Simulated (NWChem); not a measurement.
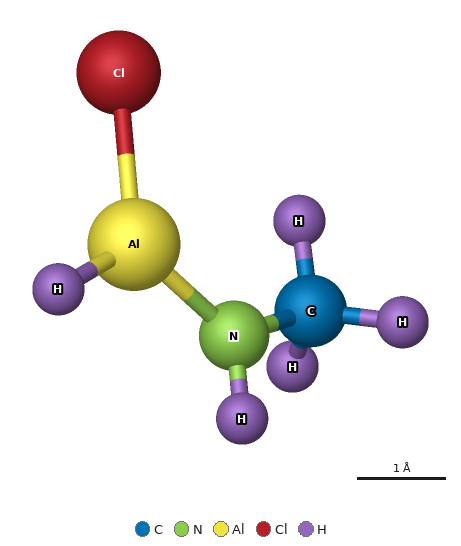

**Figure 1.** The input geometry (ball-and-stick view, seen at a tilt). Sticks mark near contacts.

Energy and gradient calculation, with input and output: CH5AlClN

CH5AlClN, SMILES C[NH][AlH][Cl], computed with BLYP/3-21G, RKS (NWChem 7.3.0).

The geometry comes from this level: PBE0-D4/def2-TZVP.

**Input**
```
start ch5alcln
title "CH5AlClN gradient"
memory total 2200 mb
charge 0
geometry units angstrom noautosym nocenter noautoz
  C      0.028900     0.778500    -1.025000
  N      0.123600    -0.496400    -0.343900
  Al    -0.042100    -0.867100     1.366100
  Cl    -0.436800     0.728800     2.673300
  H      0.959000     1.039800    -1.542200
  H     -0.780900     0.792500    -1.763200
  H     -0.175600     1.570200    -0.301800
  H      0.313300    -1.255600    -0.982100
  H      0.099100    -2.337000     1.901900
end
basis spherical bse
  * library 3-21G
end
dft
  xc becke88 lyp
  grid xfine
  convergence energy 1e-08
  iterations 100
  mulliken
  print low
end
task dft gradient
```

Run on 1 thread of AMD EPYC (Zen 3), 24 GiB of memory available, shared host.

Command:
```bash
nwchem ch5alcln.nw > ch5alcln.out
```

**Output**
```
Northwest Computational Chemistry Package (NWChem) 7.3.0
             --------------------------------------------------------

           Job information
           ---------------

    nwchem branch   = 7.3.0
    use scalapack   = T
    input           = ch5alcln.nw
    prefix          = ch5alcln.
    data base       = ./ch5alcln.db
    status          = startup
    nproc           =        1

           Memory information
           ------------------

    heap     =     72089594 doubles =      550.0 Mbytes
    stack    =     72089599 doubles =      550.0 Mbytes
    global   =    144179200 doubles =     1100.0 Mbytes (distinct from heap & stack)
    total    =    288358393 doubles =     2200.0 Mbytes
    verify   = yes
    hardfail = no

           Directory information
           ---------------------

  0 permanent = .
  0 scratch   = .

                                NWChem Input Module
                                -------------------

                                 CH5AlClN gradient
                                 -----------------

 Scaling coordinates for geometry "geometry" by  1.889725989
 (inverse scale =  0.529177249)

                             Geometry "geometry" -> ""
                             -------------------------

 Output coordinates in angstroms (scale by  1.889725989 to convert to a.u.)

  No.       Tag          Charge          X              Y              Z
 ---- ---------------- ---------- -------------- -------------- --------------
    1 C                    6.0000     0.02890000     0.77850000    -1.02500000
    2 N                    7.0000     0.12360000    -0.49640000    -0.34390000
    3 Al                  13.0000    -0.04210000    -0.86710000     1.36610000
    4 Cl                  17.0000    -0.43680000     0.72880000     2.67330000
    5 H                    1.0000     0.95900000     1.03980000    -1.54220000
    6 H                    1.0000    -0.78090000     0.79250000    -1.76320000
    7 H                    1.0000    -0.17560000     1.57020000    -0.30180000
    8 H                    1.0000     0.31330000    -1.25560000    -0.98210000
    9 H                    1.0000     0.09910000    -2.33700000     1.90190000

      Atomic Mass
      -----------

      C                 12.000000
      N                 14.003070
      Al                26.981540
      Cl                34.968850
      H                  1.007825

 Effective nuclear repulsion energy (a.u.)     194.6379321942

            Nuclear Dipole moment (a.u.)
            ----------------------------
        X                 Y               Z
 ---------------- ---------------- ----------------
   -12.3198796099     4.0126441642    98.1914851748

            XYZ format geometry
            -------------------
     9
 geometry
 C                     0.02890000     0.77850000    -1.02500000
 N                     0.12360000    -0.49640000    -0.34390000
 Al                   -0.04210000    -0.86710000     1.36610000
 Cl                   -0.43680000     0.72880000     2.67330000
 H                     0.95900000     1.03980000    -1.54220000
 H                    -0.78090000     0.79250000    -1.76320000
 H                    -0.17560000     1.57020000    -0.30180000
 H                     0.31330000    -1.25560000    -0.98210000
 H                     0.09910000    -2.33700000     1.90190000

 ==============================================================================
                                internuclear distances
 ------------------------------------------------------------------------------
       center one      |      center two      | atomic units |  angstroms
 ------------------------------------------------------------------------------
    2 N                |   1 C                |     2.73732  |     1.44853
    3 Al               |   2 N                |     3.32128  |     1.75755
    4 Cl               |   3 Al               |     3.96908  |     2.10035
    5 H                |   1 C                |     2.07083  |     1.09584
    6 H                |   1 C                |     2.07088  |     1.09586
    7 H                |   1 C                |     2.06286  |     1.09162
    8 H                |   2 N                |     1.90822  |     1.00979
    9 H                |   3 Al               |     2.96851  |     1.57087
 ------------------------------------------------------------------------------
                         number of included internuclear distances:          8
 ==============================================================================

 ==============================================================================
                                 internuclear angles
 ------------------------------------------------------------------------------
        center 1       |       center 2       |       center 3       |  degrees
 ------------------------------------------------------------------------------
    2 N                |   1 C                |   5 H                |   112.10
    2 N                |   1 C                |   6 H                |   112.10
    2 N                |   1 C                |   7 H                |   109.82
    5 H                |   1 C                |   6 H                |   107.83
    5 H                |   1 C                |   7 H                |   107.38
    6 H                |   1 C                |   7 H                |   107.37
    1 C                |   2 N                |   3 Al               |   129.57
    1 C                |   2 N                |   8 H                |   112.14
    3 Al               |   2 N                |   8 H                |   118.30
    2 N                |   3 Al               |   4 Cl               |   117.58
    2 N                |   3 Al               |   9 H                |   121.38
    4 Cl               |   3 Al               |   9 H                |   121.04
 ------------------------------------------------------------------------------
                            number of included internuclear angles:         12
 ==============================================================================

 Summary of "ao basis" -> "" (spherical)
 ------------------------------------------------------------------------------
       Tag                 Description            Shells   Functions and Types
 ---------------- ------------------------------  ------  ---------------------
 *                           3-21G                    on all atoms

                                 NWChem DFT Module
                                 -----------------

                                 CH5AlClN gradient

                      Basis "ao basis" -> "ao basis" (spherical)
                      -----
  [basis functions not shown]

 Summary of "ao basis" -> "ao basis" (spherical)
 ------------------------------------------------------------------------------
       Tag                 Description            Shells   Functions and Types
 ---------------- ------------------------------  ------  ---------------------
 C                           3-21G                   5        9   3s2p
 N                           3-21G                   5        9   3s2p
 Al                          3-21G                   7       13   4s3p
 Cl                          3-21G                   7       13   4s3p
 H                           3-21G                   2        2   2s

  Caching 1-el integrals
   Time after variat. SCF:      0.1

     ---------------------------------------------
      Total Density - Mulliken Population Analysis
     ---------------------------------------------

    Atom       Charge   Shell Charges
 -----------   ------   -------------------------------------------------------
    1 C    6     6.41   1.99  0.40  1.50  1.06  1.47
    2 N    7     8.20   1.99  0.40  1.95  1.29  2.58
    3 Al  13    11.69   2.00  1.98  5.87  0.60  0.73  0.32  0.19
    4 Cl  17    17.62   2.00  1.96  5.91  1.13  3.16  0.88  2.57
    5 H    1     0.78   0.43  0.35
    6 H    1     0.78   0.43  0.35
    7 H    1     0.77   0.43  0.34
    8 H    1     0.59   0.37  0.22
    9 H    1     1.16   0.38  0.78
   Time prior to 1st pass:      0.1

           Memory utilization after 1st SCF pass:
           Heap Space remaining (MW):       32.44            32436546
          Stack Space remaining (MW):       72.09            72089060

   convergence    iter        energy       DeltaE   RMS-Dens  Diis-err    time
 ---------------- ----- ----------------- --------- --------- ---------  ------
 d= 0,ls=0.0,diis     1   -794.3681405514 -9.89D+02  2.45D-02  6.09D-01     1.7
 d= 0,ls=0.0,diis     2   -794.2663560025  1.02D-01  1.87D-02  1.24D+00     2.8
 d= 0,ls=0.0,diis     3   -794.4052149194 -1.39D-01  7.20D-03  2.70D-01     3.9
 d= 0,ls=0.0,diis     4   -794.4339432850 -2.87D-02  2.96D-03  2.25D-02     4.9
 d= 0,ls=0.0,diis     5   -794.4373319355 -3.39D-03  7.21D-04  1.26D-03     6.2
  Resetting Diis
 d= 0,ls=0.0,diis     6   -794.4375287831 -1.97D-04  1.35D-04  5.01D-05     7.5
 d= 0,ls=0.0,diis     7   -794.4375376439 -8.86D-06  8.07D-05  3.13D-06     8.7
 d= 0,ls=0.0,diis     8   -794.4375356609  1.98D-06  5.30D-05  1.89D-05    10.0
 d= 0,ls=0.0,diis     9   -794.4375380842 -2.42D-06  7.42D-06  2.33D-07    11.2
 d= 0,ls=0.0,diis    10   -794.4375381147 -3.05D-08  1.50D-06  8.68D-09    12.5
 d= 0,ls=0.0,diis    11   -794.4375381160 -1.28D-09  2.15D-07  9.99D-11    13.8

         Total DFT energy =     -794.437538115987
      One electron energy =    -1484.127716470563
           Coulomb energy =      556.038064974498
    Exchange-Corr. energy =      -60.985818814101
 Nuclear repulsion energy =      194.637932194179

 Numeric. integr. density =       48.000000048365

     Total iterative time =     13.6s

     ---------------------------------------------
      Total Density - Mulliken Population Analysis
     ---------------------------------------------

    Atom       Charge   Shell Charges
 -----------   ------   -------------------------------------------------------
    1 C    6     6.36   1.99  0.38  1.68  1.02  1.29
    2 N    7     7.76   1.99  0.37  1.89  1.29  2.23
    3 Al  13    12.19   2.00  1.98  5.86  0.67  1.17  0.23  0.29
    4 Cl  17    17.42   2.00  1.95  5.89  1.17  3.09  0.89  2.43
    5 H    1     0.82   0.48  0.34
    6 H    1     0.82   0.48  0.34
    7 H    1     0.79   0.48  0.31
    8 H    1     0.70   0.46  0.24
    9 H    1     1.14   0.42  0.72

     -------------------------------------------
      Total Density - Lowdin Population Analysis
     -------------------------------------------

    Atom       Charge   Shell Charges
 -----------   ------   -------------------------------------------------------
    1 C    6     6.14   1.97  0.42  1.57  0.57  1.61
    2 N    7     7.39   1.98  0.48  1.84  0.78  2.31
    3 Al  13    12.59   2.00  1.96  5.81  0.56  1.22  0.38  0.66
    4 Cl  17    17.25   2.00  1.95  5.84  1.04  2.97  0.84  2.61
    5 H    1     0.92   0.48  0.44
    6 H    1     0.92   0.48  0.44
    7 H    1     0.90   0.48  0.42
    8 H    1     0.80   0.46  0.34
    9 H    1     1.10   0.43  0.66

                         DFT ENERGY GRADIENTS

    atom               coordinates                        gradient
                 x          y          z           x          y          z
   1 C       0.054613   1.471152  -1.936969    0.001439  -0.017584   0.008539
   2 N       0.233570  -0.938060  -0.649877   -0.000280   0.005926  -0.004470
   3 Al     -0.079557  -1.638581   2.581555   -0.004243   0.026057   0.004109
   4 Cl     -0.825432   1.377232   5.051804    0.006775  -0.027568  -0.022256
   5 H       1.812247   1.964937  -2.914335   -0.006057  -0.001876   0.003852
   6 H      -1.475687   1.497608  -3.331965    0.005190  -0.000271   0.005288
   7 H      -0.331836   2.967248  -0.570319    0.001207  -0.004715  -0.004285
   8 H       0.592051  -2.372740  -1.855900   -0.003381   0.013799   0.011082
   9 H       0.187272  -4.416290   3.594070   -0.000651   0.006233  -0.001859

 Task  times  cpu:       16.9s     wall:       16.9s
 Total times  cpu:       16.9s     wall:       16.9s
```

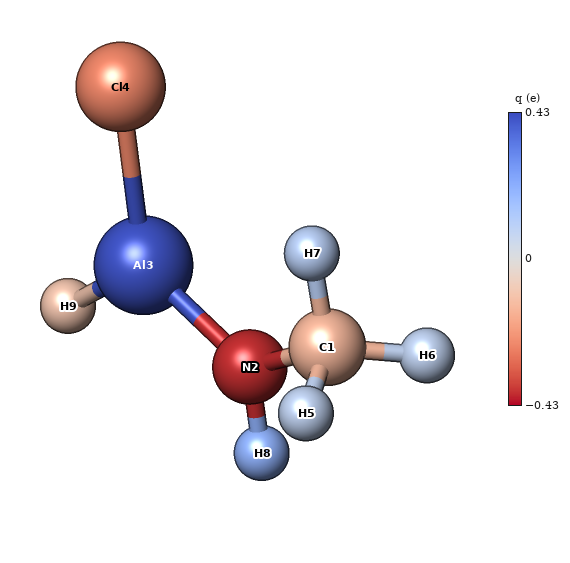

**Figure 2.** Löwdin charges, as the colour of each atom (ball-and-stick view, seen at a tilt; atoms are numbered from 1 in the order of the input). By element: C −0.14, N −0.39, Al +0.41, Cl −0.25 and H −0.10 to +0.20 e.

**Summary**

| quantity | value |
| --- | --- |
| outcome | converged |
| total energy | −794.437538 hartree |
| largest force | 1.855 eV/Å |
| wall time | 17 s |
| peak memory | 0.14 GiB |
